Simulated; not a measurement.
**Single-point calculation, with input and output: Si$_{2}$C**

System: Si$_{2}$C (6 atoms in the cell).
Method: DFT PBE, scalar-relativistic, plane waves, PAW, spin-polarised.

The structure was built on a prototype by a generator; it need not be a known phase. It belongs to a series of runs on one base structure; here: CaCl2 type (Pnnm, No. 58). Figures and captions count atoms from 1; the log counts them from 0 in places.

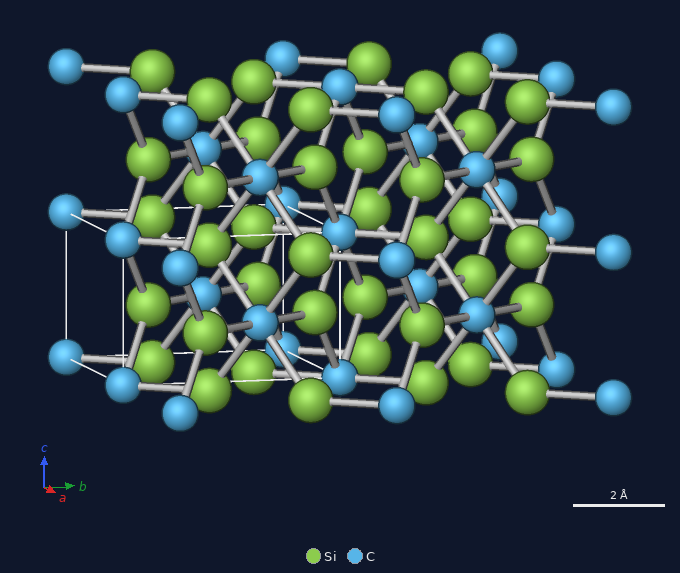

Figure 1. The structure (ball-and-stick view of the cell of the calculation, repeated 2 × 2 × 2, seen slightly off an axis).

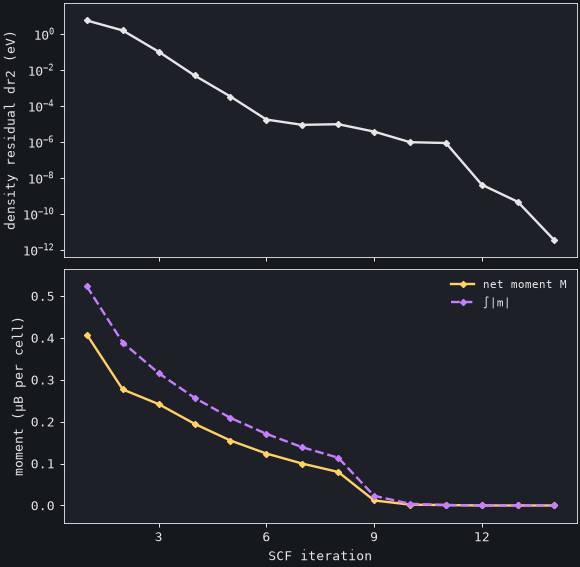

Figure 2. Convergence of the self-consistent field: density residual dr2 and magnetic moment against the SCF iteration. The residual falls almost steadily, with no more than small rises. The net moment goes from 0.4 to 0.0 μB per cell, and ∫|m| falls to zero.

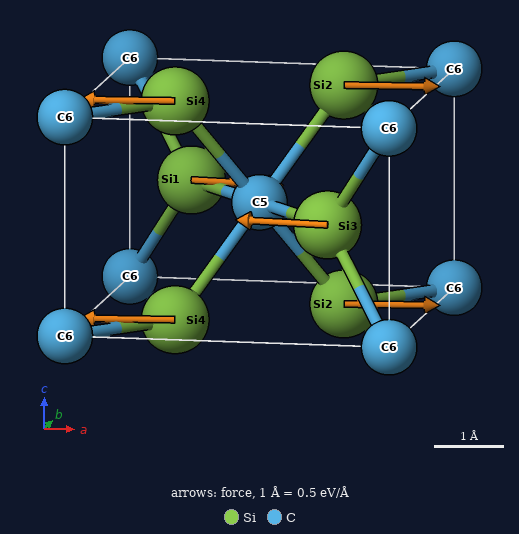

Figure 3. Forces on the atoms as orange arrows (ball-and-stick view of the cell of the calculation, seen slightly off an axis; atoms are numbered from 1 in the order of the input). The largest act on all 4 Si atoms (0.72 eV/Å). The geometry is not a stationary point of this energy.

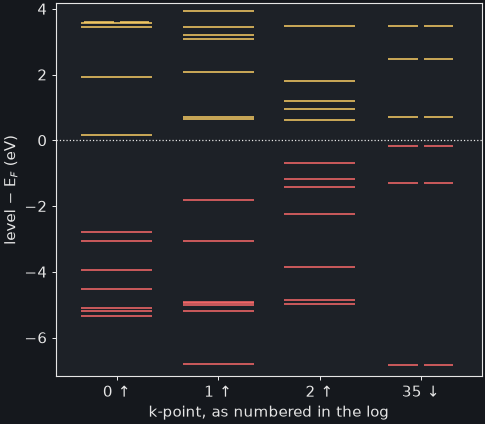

Figure 4. Kohn–Sham levels near the Fermi level (dotted) at the few k-points that the log prints; levels within 0.02 eV of each other stand side by side. The system is metallic on the full mesh.

The input and output of the run follow.

### Input file
```yaml
crystal:
  lattice:
    - [4.8406200659, 0.0, 0.0]
    - [0.0, 4.988010741, 0.0]
    - [0.0, 0.0, 3.2581096598]
  atoms:
    - { symbol: Si, position: [0.225, 0.825, 0.5] }
    - { symbol: Si, position: [0.725, 0.675, 0.0] }
    - { symbol: Si, position: [0.775, 0.175, 0.5] }
    - { symbol: Si, position: [0.275, 0.325, 0.0] }
    - { symbol: C, position: [0.5, 0.5, 0.5], spin: 1.0 }
    - { symbol: C, position: [0.0, 0.0, 0.0], spin: 1.0 }
basis:
  ecutwfc: 420
kpoints:
  mp_grid: { grid: [4, 4, 6] }
hamiltonian:
  xc: pbe
scf:
  occupations: { method: gaussian, width: 0.1 }
  lower_state_search: "off"
output:
  forces: true
  stress: true
  eigenvalues: true
  populations: true
magnetization:
  spin_polarized: true
```

Launch command:
```bash
dft run input.yaml --threads 1 --pin off --max-ram 2560MiB --backend cpu --events-out ev --progress --plain --runs-dir out
```

### Output
```
Engine: dft, x86_64-unknown-linux-gnu
Pseudopotentials: kind: paw
Pseudopotential: Si, paw, valence charge 4, recommended cutoff 420 eV (normal), Si.paw
Pseudopotential: C, paw, valence charge 4, recommended cutoff 420 eV (normal), C.paw
Functional definition: PBE
  parameter kappa = 0.804
  parameter beta = 0.06672455060314922
  exchange = pbe_x(kappa = kappa, mu = beta*pi^2/3)
  correlation = pbe_c(beta = beta)
Crystal: 6 atoms, lattice volume = 78.667 Å³
Basis set: ecut = 420 eV, 1543 PW (Γ), exchange–correlation on 72×72×48 points (8 copies of the dense FFT grid, shifted against one another)
Bands: 19, of which v1, the nominal top of the filled ones, is band 12 counted from 1 (11 counted from 0)
Symmetry: 8 space group operations
Space group: Pnnm (ITA 58), of the structure as read, at distance tolerance 4.3e-5 Å
Magnetic group: BNS 58.393 (UNI 491), of the structure as read, at distance tolerance 4.3e-5 Å
k-points: 36 of 96
Non-local potential: Si, projectors of the file, l = 0: 2, l = 1: 2, l = 2: 2
Non-local potential: C, projectors of the file, l = 0: 2, l = 1: 2, l = 2: 1
PAW form: soft (Blöchl's): semilocal exchange-correlation on the pseudo side does not see the compensation charge
PAW one-centre angular grid: Si, 110 points (default); XC on 64 Gauss nodes
PAW one-centre angular grid: C, 110 points (default); XC on 64 Gauss nodes
Initial density: superposition of atomic densities (chi_scale 0.1, normalization cell, long waves kept (reshape's long-wave potential 0.00 eV rms))
Starting moments: Σ|m| = 2 μB on 2 of 6 sites
Initial wavefunctions: pseudopotential atomic-orbital guess
Functional: x = pbe(κ = 0.804, μ = 0.2195149727645171), c = pbe(β = 0.06672455060314922)
SCF iter   1: F=—  HF=-3038.952039 eV  |F-HF|=—  |Δ(HF+E_count)|=         —  Δρ=5.24e-2 (↑2.04e-2 ↓5.24e-2)  dr2=5.67e0  dr2_m=3.37e-1  M=0.408 μB ∫|m|=0.523 μB  β_m=0.30  ethr=3.10e-3  ⟨swp⟩=5.9  Hψ=7415  notcnv=0
preconditioner: auto → Kerker (q_TF=auto, 2.239 Å⁻¹)  [metal: Δε(μ)=0.037 eV  Ē_g=9.459 eV  σ=0.100 eV  W_gap=0.20  n_scr=10 (ndim 8)  ℏωp=20.5 eV  f_vac=0.000  D(μ)=2.39/eV (n_scr^D=18)]
spin=Collinear: Kerker preconditioning applied to the charge; magnetization (m = ρ↑ − ρ↓) channel mixes plain (no charge-response kernel on spin).
SCF iter   2: F=—  HF=-3038.171921 eV  |F-HF|=—  |Δ(HF+E_count)|=   7.80e-1  Δρ=3.22e-2 (↑1.31e-2 ↓3.22e-2)  dr2=1.58e0  dr2_m=2.12e-1  M=0.277 μB ∫|m|=0.389 μB  β_m=0.30  ethr=3.10e-3  ⟨swp⟩=2.6  Hψ=3039  notcnv=0  defer=106
SCF iter   3: F=—  HF=-3037.910694 eV  |F-HF|=—  |Δ(HF+E_count)|=   2.61e-1  Δρ=1.62e-2 (↑1.62e-2 ↓1.41e-2)  dr2=1.04e-1  dr2_m=1.28e-1  M=0.242 μB ∫|m|=0.316 μB  β_m=0.30  ethr=3.10e-3  ⟨swp⟩=2.3  Hψ=2457  notcnv=0  defer=106
SCF iter   4: F=—  HF=-3037.942781 eV  |F-HF|=—  |Δ(HF+E_count)|=   3.21e-2  Δρ=1.12e-2 (↑1.12e-2 ↓9.54e-3)  dr2=4.95e-3  dr2_m=7.62e-2  M=0.195 μB ∫|m|=0.257 μB  β_m=0.30  ethr=4.33e-4  ⟨swp⟩=2.5  Hψ=2411  notcnv=0  defer=108
SCF iter   5: F=—  HF=-3037.974091 eV  |F-HF|=—  |Δ(HF+E_count)|=   3.13e-2  Δρ=8.06e-3 (↑8.04e-3 ↓8.06e-3)  dr2=3.35e-4  dr2_m=4.66e-2  M=0.155 μB ∫|m|=0.209 μB  β_m=0.30  ethr=2.06e-5  ⟨swp⟩=2.1  Hψ=2111  notcnv=0  defer=108
SCF iter   6: F=—  HF=-3037.993284 eV  |F-HF|=—  |Δ(HF+E_count)|=   1.92e-2  Δρ=6.36e-3 (↑6.29e-3 ↓6.36e-3)  dr2=1.75e-5  dr2_m=2.89e-2  M=0.124 μB ∫|m|=0.171 μB  β_m=0.30  ethr=1.40e-6  ⟨swp⟩=2.0  Hψ=2139  notcnv=0  defer=108
SCF iter   7: F=—  HF=-3038.005170 eV  |F-HF|=—  |Δ(HF+E_count)|=   1.19e-2  Δρ=5.02e-3 (↑4.98e-3 ↓5.02e-3)  dr2=8.89e-6  dr2_m=1.80e-2  M=0.100 μB ∫|m|=0.139 μB  β_m=0.30  ethr=7.30e-8  ⟨swp⟩=3.1  Hψ=2930  notcnv=0  defer=108
Mixer restart at iter 7: flushing history
spin-set hold released at iteration 7 (site moments contracting): the magnetisation degrees of freedom join the quasi-Newton model from the next iteration; the mixer history was flushed
SCF iter   8: F=—  HF=-3038.012492 eV  |F-HF|=—  |Δ(HF+E_count)|=   7.32e-3  Δρ=3.98e-3 (↑3.93e-3 ↓3.98e-3)  dr2=9.67e-6  dr2_m=1.13e-2  M=0.080 μB ∫|m|=0.114 μB  β_m=0.57  ethr=3.70e-8  ⟨swp⟩=3.1  Hψ=2944  notcnv=0  defer=109
SCF iter   9: F=—  HF=-3038.024503 eV  |F-HF|=—  |Δ(HF+E_count)|=   1.20e-2  Δρ=6.03e-4 (↑6.03e-4 ↓5.43e-4)  dr2=3.74e-6  dr2_m=2.36e-4  M=0.012 μB ∫|m|=0.023 μB  β_m=0.82  ethr=3.70e-8  ⟨swp⟩=4.8  Hψ=3897  notcnv=0  defer=109
SCF iter  10: F=—  HF=-3038.024793 eV  |F-HF|=—  |Δ(HF+E_count)|=   2.90e-4  Δρ=8.79e-5 (↑7.35e-5 ↓8.79e-5)  dr2=9.66e-7  dr2_m=4.55e-6  M=0.002 μB ∫|m|=0.004 μB  β_m=0.91  ethr=1.56e-8  ⟨swp⟩=3.1  Hψ=3023  notcnv=0  defer=110
SCF iter  11: F=—  HF=-3038.024810 eV  |F-HF|=—  |Δ(HF+E_count)|=   1.64e-5  Δρ=2.43e-5 (↑2.43e-5 ↓1.77e-5)  dr2=8.70e-7  dr2_m=1.67e-7  M=0.001 μB ∫|m|=0.001 μB  β_m=0.84  ethr=4.03e-9  ⟨swp⟩=3.3  Hψ=2912  notcnv=0  defer=110
iter 12 did not close the SCF: its close was put off for a magnetic moment that had not settled (scf_convergence_deferred on its scf_iter line)
SCF iter  12: F=-3038.024810 eV  HF=-3038.024810 eV  |F-HF|=3.78e-8  |Δ(HF+E_count)|=   2.82e-7  Δρ=5.42e-6 (↑5.42e-6 ↓5.31e-6)  dr2=4.14e-9  dr2_m=2.00e-8  M=0.000 μB ∫|m|=0.000 μB  β_m=0.92  ethr=4.17e-10  ⟨swp⟩=8.3  Hψ=7288  notcnv=0
iter 13 did not close the SCF: its close was put off for a magnetic moment that had not settled (scf_convergence_deferred on its scf_iter line)
SCF iter  13: F=-3038.024810 eV  HF=-3038.024810 eV  |F-HF|=7.69e-10  |Δ(HF+E_count)|=   6.49e-8  Δρ=1.08e-6 (↑9.09e-7 ↓1.08e-6)  dr2=4.67e-10  dr2_m=6.35e-10  M=0.000 μB ∫|m|=0.000 μB  β_m=0.96  ethr=1.73e-11  ⟨swp⟩=1.2  Hψ=4561  notcnv=0
SCF iter  14: F=-3038.024810 eV  HF=-3038.024810 eV  |F-HF|=3.27e-11  |Δ(HF+E_count)|=   1.75e-9  Δρ=1.65e-7 (↑1.65e-7 ↓1.45e-7)  dr2=3.73e-12  dr2_m=1.64e-11  M=0.000 μB ∫|m|=0.000 μB  ethr=1.95e-12  ⟨swp⟩=1.0  Hψ=3788  notcnv=0
WARN: the starting moments were not kept: the SCF closed with an absolute magnetisation of 1.1e-5 μB, where they sum to 2 μB in size (2 sites). That is at most 0.1 of that sum. Measured as dr2_m measures the in/out step, that magnetisation stands 6.0e-12 eV from none, at or under the dr2_threshold of 1.0e-7 eV: it is no larger than a step whose dr2_m would equal this threshold. The system may hold no moment; this SCF shows only that its start led to no more than that. To try another start: raise the starting moments (crystal.atoms[].spin, magnetization.per_species, magnetization.initial_magnetization, or on a non-collinear deck that types none of these the spinor_matrix: blocks that start its atoms; where the total moment is fixed, keep their sum and leave initial_magnetization as it is; typed ones take the place of any that the run laid by itself, positive ones on a crystal's lanthanoids without a Hubbard term where scf.initial_density.shell_occupations: [] is typed) or, if the notice of its spin-set hold's release reads "site moments contracting" or "site moments show no strong build", lengthen the hold (scf.mixing.spin_hold: { on: { confirm: 4 } }). Each may lead to a state that holds a moment. A second SCF, from the converged charge density, with the starting moments and any scf.initial_density.shell_occupations laid on it anew, would have followed, and was not run: the deck does not ask for one (magnetization.retry_lost_moments is false, the default). To let it run, set magnetization.retry_lost_moments: true and run the deck again, where that key's refused combinations let it; where memory then withholds it, that run's warning says so.
SCF 1 converged in 14 iterations: F = -3038.024810 eV  dr2 = 3.73e-12
  greatest PAW one-centre occupation: 0.678 electrons in one spin orbital (limit 2), on the C atom at site 5 (counted from 0), in its partial waves of l = 0
SCF converged after 14 iterations
Magnetization: 0.0000 μB (12.0000 up, 12.0000 down)
Absolute magnetization: 0.0000 μB (∫|ρ↑−ρ↓|, with the PAW one-centre terms)
Spin contamination: 0.0000 ħ² per cell (⟨S²⟩ above its minimum at these occupations)
Per-site moments (μB) at R_I (Å): [(9.424621087313816e-7, 0.8652664616384761), (9.424621087495846e-7, 0.8652664616384763), (9.424621087347934e-7, 0.8652664616384763), (9.42462108746437e-7, 0.8652664616384763), (-7.732288376340056e-7, 0.8652664616384761), (-7.732288376469044e-7, 0.8652664616384763)]
Free energy (F): -3038.024810 eV
Harris-Foulkes:  -3038.024810 eV  (|F-HF|=3.27e-11)
Internal energy: -3038.010248 eV  (E = F + TS)
E sigma→0 (E₀):  -3038.017529 eV
Entropy (-TS):   -0.014562 eV (-2.427 meV/atom)
Fermi energy:    9.537856 eV
--- Per-component energies (eV) ---
  E_band       = 75.216180
  E_kinetic    = 329.034203
  E_local      = -239.793003  (includes V_loc(G=0)·N_el)
  E_nonlocal   = 154.719044
  E_hartree    = 77.197409
  E_xc         = -316.135682
  E_vxc        = -305.145192  (∫ρ·V_xc dr)
  E_paw        = -2244.542258  (= ΣΔE_a)
  E_vpaw       = -17.993703  (= ΣTr[D̂ρ^β])
  E_aug_tail   = 0.000037  (compensation charges beyond the density's cutoff)
  E_ewald      = -798.489998
  E_smearing   = -0.014562  (= −TS)
  E_closure    = 0.000000  (closes the sum)
  Σ components = -3038.024810   (vs F -3038.024810, Δ=0.00e0)
--- Forces (eV/Å), atoms counted from 1 ---
  atom   1  Si     0.71111537    -0.07646565     0.00000000
  atom   2  Si     0.71111537     0.07646565     0.00000000
  atom   3  Si    -0.71111537     0.07646565     0.00000000
  atom   4  Si    -0.71111537    -0.07646565     0.00000000
  atom   5  C      0.00000000     0.00000000     0.00000000
  atom   6  C      0.00000000    -0.00000000     0.00000000
  max |Σ_I F_I| component: 1.39e-17 eV/Å
--- Stress (GPa, compression-positive) ---
       -6.118830       0.000000      -0.000000
        0.000000      -0.613194      -0.000000
       -0.000000      -0.000000     -15.258351
  P = ⅓ Tr σ = -7.3301 GPa (-73.301 kbar)
--- Band table (eV; the first three rows and the last of 72) ---
  k-point 0 ↑: bands = ["-6.2059", "-3.6293", "0.2708", "0.4216", "4.1833", "4.3324", "4.4508", "5.0009", "5.6075", "6.4778", "6.7392", "9.7103", "11.4610", "12.9752", "13.0964", "13.1268", "13.1269", "13.8389", "13.9076"]
  k-point 1 ↑: bands = ["-5.8741", "-3.3813", "0.5984", "0.7521", "2.7201", "4.3314", "4.5236", "4.5942", "4.6260", "6.4830", "7.7345", "10.1727", "10.2450", "11.6042", "12.6101", "12.7334", "12.9927", "13.4682", "14.2666"]
  k-point 2 ↑: bands = ["-4.9094", "-2.8777", "0.3402", "1.5261", "1.6826", "1.9884", "4.5683", "4.6717", "5.6824", "7.3030", "8.1055", "8.3606", "8.8491", "10.1423", "10.4947", "10.7337", "11.3521", "13.0283", "15.9806"]
  k-point 35 ↓: bands = ["-3.0190", "-3.0190", "-0.1213", "-0.1213", "1.4445", "1.4445", "2.7161", "2.7161", "8.2486", "8.2486", "9.3525", "9.3525", "10.2383", "10.2383", "12.0235", "12.0235", "13.0292", "13.0292", "15.0274"]
--- Löwdin populations: 6 sites ---
  site symbol       q [e]    m [muB]
     0     Si      3.5171     0.0000
     1     Si      3.5171     0.0000
     2     Si      3.5171     0.0000
     3     Si      3.5171     0.0000
     4      C      4.7625    -0.0000
     5      C      4.7625    -0.0000
  spilling = 0.016938 (of n_electrons = 24.000000)
```

### Summary

| quantity | value |
| --- | --- |
| outcome | converged |
| space group (tolerance 0.01 Å) | Pnnm (58) |
| electrons treated | 24 |
| free energy | −3038.0248 eV |
| Fermi energy | 9.538 eV |
| gap on the k-point mesh | none (metallic) |
| net moment of the cell | 0.00 μB |
| integrated absolute moment | 0.00 μB |
| pressure | −7.33 GPa |
| largest force (length of the vector) | 0.715 eV/Å |
| hardware | 1 thread of Intel Xeon (Granite Rapids), 176 GiB of memory available, shared host |
| wall time | 9.2 s |
| peak memory | 0.4 GiB |

The program warns: some starting moments were not kept.
